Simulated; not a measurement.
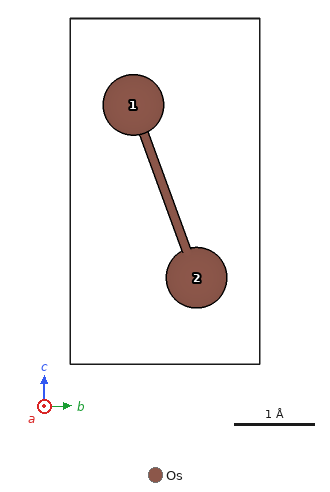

The structure as given in the input (ball-and-stick view of the cell of the calculation, set on other vectors, along the a axis; atoms are numbered from 1 in the order of the input). Near neighbours in the crystal (not all of them lie inside the picture): Os has 12 Os at 2.69 to 2.75 Å.

# Os (charge −6): single-point calculation

Os (P6₃/mmc, 2 atoms in the cell, total charge −6), computed with DFT, PBE, plane waves, PAW, no spin polarisation.

Some settings of this run were made unusual or wrong on purpose. Figures and captions count atoms from 1; the log counts them from 0 in places.

**Input file**
```yaml
crystal:
  lattice:
    - [2.7528310567, 0.0, 0.0]
    - [-1.3764155284, 4.9612963083, 0.0]
    - [1.3764155284, 1.1455794548, 2.0907431293]
  atoms:
    - { symbol: Os, position: [0.5833333333, 0.25, 0.0833333333] }
    - { symbol: Os, position: [0.4166666667, 0.75, 0.9166666667] }
basis:
  ecutwfc: 420
kpoints:
  mp_grid: { grid: [13, 7, 16] }
hamiltonian:
  xc: pbe
scf:
  occupations: { method: gaussian, width: 0.1 }
  max_iter: 75
output:
  forces: true
  eigenvalues: true
  stress: true
total_charge: -6
```

Machine: 4 threads of Intel Xeon @ 2.50GHz (Skylake/Cascade Lake), 189 GiB of memory available, shared host.

Launch command:
```bash
dft run input.yaml --threads 4 --pin off --max-ram 10240MiB --backend cpu --events-out ev --progress --plain --runs-dir out
```

**What the program printed**
```
Warning: crystal.symmetry: narrowed to the stabiliser of the k-point mesh — unitary ops 24 → 2; excluded 22 operations that carry a point of the 13×7×16 mesh (shift [0, 0, 0]) off the mesh (the run samples exactly the mesh kpoints.mp_grid names, as under crystal.symmetry.detect: false, and its converged state has the mesh's symmetry, not the crystal's; ε∞, the Born charges and the force constants of a linear response (`dielectric:` by the response, `phonons.method: dfpt`) are averaged over those of the crystal's operations that the state keeps within a tolerance, where `mesh_tensors`, `unaveraged_element` or `gamma_mean_max_change_ev_ang2` stands beside them; a row that `dielectric.field_direction` solves alone is averaged likewise, with nothing beside; a Γ-centred mesh of equal divisions is mapped onto itself by every operation and keeps the whole group, as does a half-shifted one under kpoints.further_shifts: images)
Engine: dft, x86_64-unknown-linux-gnu
Pseudopotentials: kind: paw
Pseudopotential: Os, paw, valence charge 16, recommended cutoff 420 eV (normal), Os.paw
Functional definition: PBE
  parameter kappa = 0.804
  parameter beta = 0.06672455060314922
  exchange = pbe_x(kappa = kappa, mu = beta*pi^2/3)
  correlation = pbe_c(beta = beta)
Crystal: 2 atoms, lattice volume = 28.555 Å³
Basis set: ecut = 420 eV, 573 PW (Γ), exchange–correlation on 40×72×40 points (8 copies of the dense FFT grid, shifted against one another)
Bands: 23, of which v1, the nominal top of the filled ones, is band 19 counted from 1 (18 counted from 0)
Symmetry: 2 space group operations
k-points: 729 of 1456
Non-local potential: Os, projectors of the file, l = 0: 3, l = 1: 2, l = 2: 2, l = 3: 1
PAW form: soft (Blöchl's): semilocal exchange-correlation on the pseudo side does not see the compensation charge
PAW one-centre angular grid: Os, 590 points (default); XC on 64 Gauss nodes
Initial density: superposition of atomic densities (neutral atoms scaled as one to the charged cell's electrons: chi_scale 0, normalization atom), corrected by the library's trained network
Initial wavefunctions: pseudopotential atomic-orbital guess
Functional: x = pbe(κ = 0.804, μ = 0.2195149727645171), c = pbe(β = 0.06672455060314922)
SCF iter   1: F=—  HF=-22623.866187 eV  |F-HF|=—  |Δ(HF+E_count)|=         —  Δρ=4.58e-1  dr2=5.41e1  ethr=1.77e-3  ⟨swp⟩=5.0  Hψ=78177  notcnv=0
preconditioner: auto → none  [metal: Δε(μ)=0.003 eV  Ē_g=12.292 eV  σ=0.100 eV  W_gap=0.02  n_scr=8 (ndim 8)  ℏωp=32.6 eV  f_vac=0.000  D(μ)=1.52/eV (n_scr^D=22)  sad-step TF]
SCF iter   2: F=—  HF=-22608.298038 eV  |F-HF|=—  |Δ(HF+E_count)|=    1.56e1  Δρ=2.38e-1  dr2=1.52e1  ethr=1.77e-3  ⟨swp⟩=3.0  Hψ=42799  notcnv=0  defer=78
SCF iter   3: F=—  HF=-22602.686605 eV  |F-HF|=—  |Δ(HF+E_count)|=    5.61e0  Δρ=1.24e-2  dr2=1.74e-2  ethr=1.77e-3  ⟨swp⟩=4.1  Hψ=47692  notcnv=0  defer=92
SCF iter   4: F=—  HF=-22602.686637 eV  |F-HF|=—  |Δ(HF+E_count)|=   3.22e-5  Δρ=2.18e-3  dr2=5.68e-4  ethr=4.59e-5  ⟨swp⟩=2.1  Hψ=35286  notcnv=0  defer=59
SCF iter   5: F=—  HF=-22602.686426 eV  |F-HF|=—  |Δ(HF+E_count)|=   2.10e-4  Δρ=3.10e-4  dr2=1.80e-5  ethr=1.49e-6  ⟨swp⟩=2.0  Hψ=29167  notcnv=0  defer=59
SCF iter   6: F=—  HF=-22602.686439 eV  |F-HF|=—  |Δ(HF+E_count)|=   1.25e-5  Δρ=2.33e-4  dr2=5.66e-5  ethr=4.75e-8  ⟨swp⟩=2.0  Hψ=29188  notcnv=0  defer=59
SCF iter   7: F=—  HF=-22602.686425 eV  |F-HF|=—  |Δ(HF+E_count)|=   1.39e-5  Δρ=5.92e-5  dr2=2.44e-6  ethr=4.75e-8  ⟨swp⟩=2.2  Hψ=27142  notcnv=0  defer=59
SCF iter   8: F=-22602.686424 eV  HF=-22602.686424 eV  |F-HF|=2.00e-8  |Δ(HF+E_count)|=   7.06e-7  Δρ=7.58e-6  dr2=2.37e-8  ethr=2.63e-10  ⟨swp⟩=4.4  Hψ=76408  notcnv=0
SCF 1 converged in 8 iterations: F = -22602.686424 eV  dr2 = 2.37e-8
  greatest PAW one-centre occupation: 1.009 electrons in one spin orbital (limit 2), on the Os atom at site 1 (counted from 0), in its partial waves of l = 1
SCF converged after 8 iterations
Free energy (F): -22602.686424 eV
Harris-Foulkes:  -22602.686424 eV  (|F-HF|=2.00e-8)
Internal energy: -22602.682481 eV  (E = F + TS)
E sigma→0 (E₀):  -22602.684453 eV
Entropy (-TS):   -0.003943 eV (-1.971 meV/atom)
Fermi energy:    30.095544 eV
--- Per-component energies (eV) ---
  E_band       = 67.189002
  E_kinetic    = 1348.667495
  E_local      = -1659.737580  (includes V_loc(G=0)·N_el)
  E_nonlocal   = 27.241617
  E_hartree    = 748.594313
  E_xc         = -622.235610
  E_vxc        = -683.840834  (∫ρ·V_xc dr)
  E_paw        = -18057.244251  (= ΣΔE_a)
  E_vpaw       = -462.329473  (= ΣTr[D̂ρ^β])
  E_aug_tail   = -0.000216  (compensation charges beyond the density's cutoff)
  E_ewald      = -4387.968250
  E_smearing   = -0.003943  (= −TS)
  E_closure    = -0.000000  (closes the sum)
  E_deformation_potential = -197.342159  (in the stress; not in F)
  Σ components = -22602.686424   (vs F -22602.686424, Δ=0.00e0)
--- Forces (eV/Å), atoms counted from 1 ---
  atom   1  Os     0.00087581     0.00843564     0.01517045
  atom   2  Os    -0.00087581    -0.00843564    -0.01517045
  max |Σ_I F_I| component: 0.00e0 eV/Å
--- Stress (GPa, compression-positive) ---
      -14.194130      -0.133898      -0.268125
       -0.133898       8.511289     -14.089938
       -0.268125     -14.089937      -9.281754
  P = ⅓ Tr σ = -4.9882 GPa (-49.882 kbar)
--- Band table (eV; the first three rows and the last of 729) ---
  k-point 0: bands = ["-57.7861", "-57.6528", "-18.4353", "-17.3254", "-17.3154", "-17.1222", "-17.1122", "-17.0461", "12.8683", "17.0140", "22.7966", "22.8014", "23.2385", "23.6695", "23.8732", "23.8780", "24.7078", "24.7127", "28.2116", "28.2163", "34.2876", "36.3833", "39.1764"]
  k-point 1: bands = ["-57.7812", "-57.6526", "-18.4071", "-17.3583", "-17.3253", "-17.1639", "-17.1188", "-17.0649", "13.0836", "17.1659", "22.3890", "22.9100", "23.1361", "23.4630", "23.7732", "23.9685", "24.6443", "24.6593", "28.3526", "28.7535", "34.5308", "36.6543", "39.6773"]
  k-point 2: bands = ["-57.7671", "-57.6522", "-18.3296", "-17.4492", "-17.3517", "-17.2940", "-17.1392", "-17.1046", "13.7022", "17.5918", "21.7849", "21.9421", "23.1878", "23.2616", "23.6625", "24.1744", "24.7156", "24.8655", "28.6324", "29.7055", "35.1108", "37.4747", "40.2813"]
  k-point 728: bands = ["-57.6593", "-57.6439", "-18.3415", "-18.2445", "-17.5669", "-17.4481", "-17.4261", "-17.3166", "17.1473", "17.7987", "19.8902", "20.4993", "22.7996", "24.2304", "24.3295", "26.1234", "28.8407", "29.1951", "29.6029", "30.5198", "33.9751", "34.6970", "38.9166"]
```

**Outcome**

| quantity | value |
| --- | --- |
| outcome | converged |
| space group (tolerance 0.01 Å) | P6₃/mmc (194) |
| electrons treated | 38 |
| free energy | −22602.6864 eV |
| Fermi energy | 30.096 eV |
| gap on the k-point mesh | none (metallic) |
| pressure | −4.99 GPa |
| largest force (length of the vector) | 0.017 eV/Å |
| wall time | 23 s (CPU time 55 s) |
| peak memory | 0.64 GiB |

**What went wrong**

This input holds a deliberate fault: a charge that the system can't hold (`total_charge`). The cell cannot bind or give up so many electrons; the background charge dominates. The program still converged, but the numbers can't be taken as results for the intended system. Warnings of the run: the k-point mesh lowers the symmetry that the run can use.
